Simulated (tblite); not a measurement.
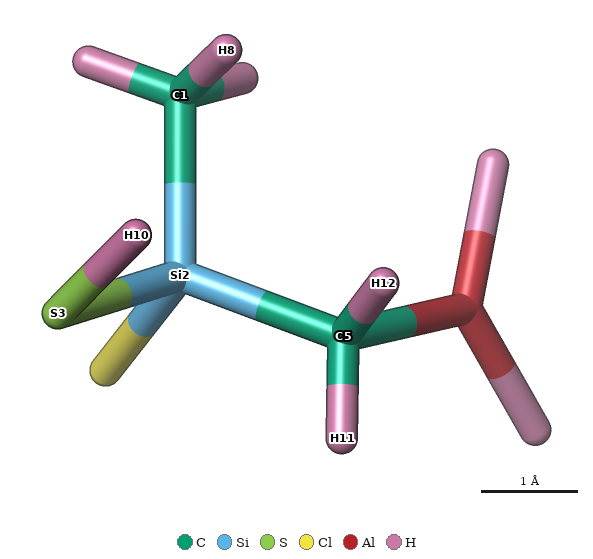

*The starting structure (stick view, seen at a tilt; atoms are numbered from 1 in the order of the input). Sticks mark near contacts.*

Bond lengths as drawn: Al–C 2.01 Å, Al–H 1.62 to 1.64 Å, Cl–Si 2.04 Å, C–H 1.04 to 1.15 Å, C–Si 1.86 to 1.90 Å, H–S 1.46 Å and S–Si 2.13 Å.

## Molecular dynamics, with input and output: C$_{2}$H$_{8}$AlClSSi (part 1 of 2)

- system: C$_{2}$H$_{8}$AlClSSi, SMILES C[Si](S)(Cl)[CH2][AlH2]
- method: GFN1-xTB, R-SCC (tblite 0.8.0)

The geometry: force field.

Output
```
Time[ps]      Etot[eV]     Epot[eV]     Ekin[eV]    T[K]
0.0000        -535.0252    -536.3642       1.3390   739.9
0.0030        -534.8819    -536.0777       1.1958   660.8
0.0060        -534.9969    -536.2809       1.2840   709.5
0.0090        -534.1482    -535.5031       1.3549   748.7
0.0120        -531.9158    -534.2351       2.3192  1281.6
0.0150        -532.0758    -532.9592       0.8834   488.1
0.0180        -532.0605    -532.8956       0.8351   461.5
0.0210        -531.8815    -533.9413       2.0598  1138.2
0.0240        -533.7853    -535.5968       1.8115  1001.0
0.0270        -530.7006    -534.4272       3.7266  2059.3
0.0300        -520.2123    -531.7603      11.5480  6381.4
0.0330        -520.5441    -530.2280       9.6839  5351.3
0.0360        -520.4552    -529.7716       9.3164  5148.2
0.0390        -520.2416    -529.4489       9.2073  5087.9
0.0420        -520.2892    -529.3715       9.0823  5018.8
0.0450        -520.4285    -529.3404       8.9119  4924.7
0.0480        -520.5061    -529.5897       9.0836  5019.6
0.0510        -520.4648    -529.4838       9.0191  4983.9
0.0540        -520.5658    -529.5261       8.9603  4951.4
0.0570        -520.4565    -529.4976       9.0411  4996.1
0.0600        -520.4747    -529.6175       9.1428  5052.3
Potential energy: -51100.323261 kJ/mol
Dipole: 5.7402 D
C1 -0.1390
Si2 +0.3291
S3 -0.1723
Cl4 -0.0571
C5 -0.2337
Al6 +0.3340
H7 +0.0304
H8 +0.0261
H9 -0.0830
H10 +0.1588
H11 +0.0494
H12 +0.0518
H13 -0.1447
H14 -0.1497
Final positions (angstrom):
C      0.428769    -1.108033     1.021891
Si     0.388390    -0.503529    -0.801241
S      2.141679    -0.739225    -1.911682
Cl    -1.114370    -0.648223    -2.170547
C      0.039649     1.191542     0.338054
Al    -1.789097     1.736574     0.500747
H     -0.621030    -1.065290     1.654496
H      1.083470    -1.943771     1.473294
H      2.723082   -14.135147    -5.535559
H      3.192897    -0.494871    -1.123194
H      0.545704     2.054977    -0.122593
H      0.426115     1.236588     1.412311
H     -2.689331     1.931111    -0.796526
H     -2.319985     2.473417     1.863972
```

Trajectory as extended XYZ (Å, eV, eV/Å), 15 of the 21 frames kept, from step=0 to step=20
```
14
Properties=species:S:1:pos:R:3:forces:R:3 step=0 time_fs=0.0 energy=-536.36425 temperature=739.9
C     0.1926   -1.7465    0.5620   -1.2487   2.6035   0.8082
Si    0.2981   -0.4495   -0.8262    0.5939  -0.4126  -1.2048
S     2.1896   -0.6736   -1.7688    0.9701   0.3524   1.8583
Cl   -1.1171   -0.7725   -2.2600    0.1459   0.0595   0.2812
C     0.1684    1.2840   -0.1605    0.0859   0.4313   1.6162
Al   -1.6081    1.6104    0.7166   -0.2633   0.0076  -0.0081
H    -0.8395   -1.6338    1.0066    0.8721  -0.4022   0.0597
H     0.9496   -1.4805    1.3186   -0.3142  -0.5373   0.0193
H     0.3006   -2.7031    0.1804    0.3317  -2.0390  -0.2929
H     2.8974   -0.3945   -0.5274   -1.0037  -0.4346  -1.9831
H     0.2849    2.0185   -0.9497    0.2226   0.4449  -0.2427
H     0.9850    1.4582    0.6265   -0.7983   0.0096  -0.8412
H    -2.6283    2.7591    0.1454    0.3511  -0.4740   0.2943
H    -2.0861    0.6946    1.9654    0.0549   0.3909  -0.3644
14
Properties=species:S:1:pos:R:3:forces:R:3 step=1 time_fs=3.0 energy=-536.07767 temperature=660.8
C     0.2206   -1.7284    0.5905   -0.9852  -1.3683  -1.2667
Si    0.2953   -0.4691   -0.8521    0.6797   0.0004  -0.5070
S     2.1897   -0.6754   -1.7614   -1.3444  -0.5498  -2.1945
Cl   -1.1204   -0.7638   -2.2611    0.0110  -0.0025   0.1080
C     0.1550    1.2636   -0.0922    0.5744   0.8662   0.2982
Al   -1.6126    1.6307    0.6990   -0.3033  -0.5659   0.5621
H    -0.8568   -1.5588    1.0272    1.9591  -0.9556  -0.1081
H     1.0460   -1.4422    1.2752   -0.7389  -0.6752   0.1001
H     0.4021   -2.8731    0.1193   -0.6544   2.7525   1.7241
H     2.8440   -0.4137   -0.7355    1.3443   0.5018   1.9477
H     0.3105    2.0638   -0.8612    0.0751  -0.3463   0.2743
H     0.9970    1.4058    0.6636   -0.7993  -0.0401  -0.5877
H    -2.6976    2.6290    0.1460    0.1634  -0.0976   0.0672
H    -2.0448    0.6895    1.9760    0.0185   0.4804  -0.4177
14
Properties=species:S:1:pos:R:3:forces:R:3 step=3 time_fs=9.0 energy=-535.50313 temperature=748.7
C     0.2723   -1.7217    0.6096   -1.2652   9.3744   1.5858
Si    0.2961   -0.5065   -0.9057    0.5254   1.0636   1.6544
S     2.1799   -0.6834   -1.7643    1.8885   0.4354   0.8509
Cl   -1.1275   -0.7466   -2.2631   -0.3587  -0.1434  -0.3596
C     0.1293    1.2382    0.0336    1.3555  -0.1862  -0.4340
Al   -1.6238    1.6644    0.6702   -0.2389  -0.8562   0.8353
H    -0.6505   -1.6175    1.1540   -0.4517  -0.0631   0.5847
H     1.1130   -1.4906    1.2631   -0.0124   0.4686   0.3870
H     0.4306   -2.5938    0.3874    1.3285 -10.0901  -2.6245
H     3.0647   -0.3253   -0.6754   -1.5521  -0.5532  -1.5957
H     0.3726    2.0625   -0.6389    0.2003   0.2391  -0.5984
H     0.9947    1.3039    0.7666   -0.8984  -0.1759  -0.2478
H    -2.8276    2.3833    0.1363   -0.2407   0.4632  -0.4114
H    -1.9684    0.7900    1.9129   -0.2802   0.0237   0.3731
14
Properties=species:S:1:pos:R:3:forces:R:3 step=4 time_fs=12.0 energy=-534.23506 temperature=1281.6
C     0.2939   -1.6554    0.6210   -0.4676  -3.9811   0.9507
Si    0.2991   -0.5211   -0.9267    0.3980   0.9762   2.2492
S     2.1788   -0.6869   -1.7662    2.0418   0.4456   0.6357
Cl   -1.1321   -0.7384   -2.2651   -0.4284  -0.1860  -0.4264
C     0.1226    1.2255    0.0858    1.9231   0.0129  -0.9023
Al   -1.6304    1.6769    0.6600   -0.8419  -0.4974   0.4946
H    -0.6347   -1.6743    1.3199    1.2242  -0.0667  -1.2245
H     1.1462   -1.4788    1.3193   -0.4207  -0.1087  -0.5926
H     0.5284   -3.2509    0.3419   -0.6964   4.2045   0.5658
H     3.0892   -0.3086   -0.7126   -1.6042  -0.5744  -1.4767
H     0.4197    2.0664   -0.5803    0.1344  -0.2335  -0.1682
H     0.9719    1.2428    0.8618   -1.1475  -0.0816  -0.5544
H    -2.9231    2.3161    0.0846    0.2732   0.2257  -0.2571
H    -1.9589    0.8562    1.9074   -0.3880  -0.1356   0.7064
14
Properties=species:S:1:pos:R:3:forces:R:3 step=6 time_fs=18.0 energy=-532.89565 temperature=461.5
C     0.3272   -1.6046    0.6601    1.8397  -3.0196  -2.0264
Si    0.3086   -0.5416   -0.9467    0.1096   0.7642   2.7914
S     2.1851   -0.6937   -1.7741   -0.5419  -0.6537  -2.3153
Cl   -1.1444   -0.7235   -2.2722   -0.2532  -0.1783  -0.2564
C     0.1385    1.2013    0.1564    0.4401  -0.6894  -1.2731
Al   -1.6529    1.6971    0.6441   -1.2121  -0.7297   0.6960
H    -0.3931   -1.7918    1.3605   -2.5579  -0.2639   1.3123
H     1.1884   -1.4759    1.3006    0.7402   0.0769  -0.2574
H     0.5669   -3.5416    0.3760   -0.3314   3.3824   0.2229
H     2.9782   -0.3154   -0.8766    0.9766   0.5525   1.4898
H     0.5432    1.9952   -0.4776    0.3909   0.2274  -0.0490
H     0.7858    1.1060    1.0499   -0.1664   0.1608  -0.2257
H    -3.0112    2.2252   -0.0673    0.6710   0.0262   0.0515
H    -2.0331    0.9719    2.0528   -0.1052   0.3443  -0.1605
14
Properties=species:S:1:pos:R:3:forces:R:3 step=7 time_fs=21.0 energy=-533.94130 temperature=1138.2
C     0.3555   -1.6130    0.6664   -0.5447  -5.2386   1.1751
Si    0.3141   -0.5482   -0.9441   -0.2165   0.9934   2.7355
S     2.1854   -0.7000   -1.7880    1.9683   0.5707   0.5949
Cl   -1.1516   -0.7167   -2.2769   -0.0590  -0.1631  -0.0606
C     0.1502    1.1847    0.1721    0.4765  -0.8182  -0.3024
Al   -1.6700    1.7039    0.6392   -0.7386  -0.8580   0.8302
H    -0.4931   -1.8697    1.4538    1.3494   1.1608  -1.5955
H     1.2974   -1.4688    1.2546   -0.7525  -0.0049  -0.4495
H     0.5391   -3.2460    0.4261   -0.2636   3.9638   0.1361
H     3.0650   -0.2417   -0.7479   -1.4975  -0.6953  -1.4222
H     0.6416    1.9599   -0.4234    0.2843   0.2742   0.1683
H     0.7068    1.0511    1.1712   -0.4634   0.2715  -1.2563
H    -2.9695    2.1845   -0.1411    0.3894   0.1041  -0.0075
H    -2.0924    1.0626    2.1291    0.0678   0.4396  -0.5462
14
Properties=species:S:1:pos:R:3:forces:R:3 step=9 time_fs=27.0 energy=-534.42718 temperature=2059.3
C     0.3937   -1.6833    0.7041    0.0120  14.3703   2.1063
Si    0.3228   -0.5511   -0.9145   -0.2352   1.3872   1.6556
S     2.2012   -0.7078   -1.8107   -1.3181  -0.8751  -2.3039
Cl   -1.1659   -0.7042   -2.2861    0.4133  -0.0992   0.4408
C     0.1801    1.1406    0.1868   -0.6690   0.2832  -1.7061
Al   -1.7091    1.7094    0.6372    0.5028  -0.6182   0.3286
H    -0.3917   -1.6990    1.3314   -2.5617   0.4165   2.5476
H     1.3511   -1.4085    1.1289    0.0269   0.3496   0.7941
H     0.5188   -2.4678    0.3817    2.3881 -16.1199  -6.0320
H     2.8681   -0.2738   -0.8563    1.3190   0.8158   1.9032
H     0.8550    1.9126   -0.2383   -0.3464   0.0170   0.1280
H     0.5020    0.9841    1.1965    0.6264  -0.3534   0.7793
H    -2.8242    2.1402   -0.3075   -0.2669   0.2443  -0.3006
H    -2.1867    1.3512    2.1346    0.1087   0.1818  -0.3409
14
Properties=species:S:1:pos:R:3:forces:R:3 step=10 time_fs=30.0 energy=-531.76028 temperature=6381.4
C     0.4076   -1.6034    0.7422   -2.1409  -0.3405  -1.3680
Si    0.3258   -0.5462   -0.8909    0.0190  -0.1613   0.8201
S     2.2077   -0.7134   -1.8273   -0.9547  -0.3073  -0.9714
Cl   -1.1718   -0.6983   -2.2894    0.6462  -0.0566   0.8079
C     0.1899    1.1211    0.1757   -0.6643  -0.2796   1.2197
Al   -1.7271    1.7089    0.6385    0.6361  -0.3270  -0.6437
H    -0.5271   -1.5146    1.4726    2.1116  -0.6971  -1.2032
H     1.3629   -1.3247    1.1563    0.1260  -0.6546   0.7163
H     0.7548   -3.7153   -0.2442   -0.3891   2.0432   1.0068
H     2.8270   -0.2494   -0.8070    0.7020   0.3660   0.8709
H     0.9156    1.8784   -0.1109    0.0282   0.3229  -0.3295
H     0.4701    0.9181    1.2759   -0.0909   0.0058  -1.1130
H    -2.7771    2.1487   -0.4256   -0.0057   0.0834  -0.0226
H    -2.2182    1.5268    2.0814   -0.0235   0.0027   0.2098
14
Properties=species:S:1:pos:R:3:forces:R:3 step=11 time_fs=33.0 energy=-530.22797 temperature=5351.3
C     0.4061   -1.5259    0.7704   -1.0181   1.0028   0.1282
Si    0.3289   -0.5417   -0.8647    0.1689  -0.3566  -0.1734
S     2.2117   -0.7197   -1.8465    0.1604   0.8359   1.7359
Cl   -1.1762   -0.6926   -2.2908    0.8113  -0.0318   1.0623
C     0.1950    1.0996    0.1735   -0.2801   0.5484   1.2880
Al   -1.7431    1.7072    0.6377    0.6492  -0.0436  -1.4518
H    -0.4807   -1.3903    1.5101    1.4797  -0.5673  -0.9796
H     1.3857   -1.2973    1.2455   -0.6975  -0.6695   0.0467
H     0.9572   -4.7868   -0.7832   -0.0687   0.3583   0.1191
H     2.8463   -0.1935   -0.6826   -0.6479  -0.7551  -1.6104
H     0.9787    1.8720   -0.0118   -0.5152  -0.2580  -0.3773
H     0.4302    0.8526    1.2593   -0.1413   0.0892  -0.6854
H    -2.7305    2.1644   -0.5455    0.2271  -0.1014   0.3397
H    -2.2517    1.7027    2.0464   -0.1279  -0.0511   0.5579
```

The tblite run behind this (14 atoms in its input) took 1.8 s of wall time on one thread of Intel Xeon at 2.7 GHz. The host was shared, so the time is rough.
